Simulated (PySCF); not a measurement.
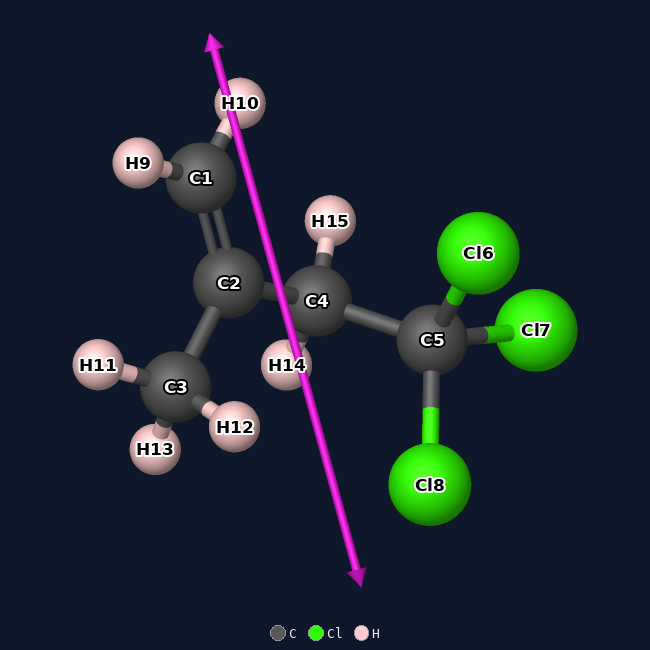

The double arrow shows the direction of the transition dipole to excited singlet state 3 (its length means nothing). The geometry was computed by an optimisation with GFN2-xTB. No frequency run is at hand to confirm it as a minimum. Method: TDDFT CAM-B3LYP/def2-SVPD, vertical, gas phase, core orbitals frozen in the response (PySCF 2.14.0).

Question: Give its energy, strength and character.

Answer: 6.78 eV (183 nm), oscillator strength 0.024, of mixed character, with the largest part HOMO−2 → LUMO (weight 0.37); transition dipole 0.97 D.

Run time: the TDDFT CAM-B3LYP/def2-SVPD run behind this (15 atoms in its input) took 1.8 min on one thread (processor not recorded).
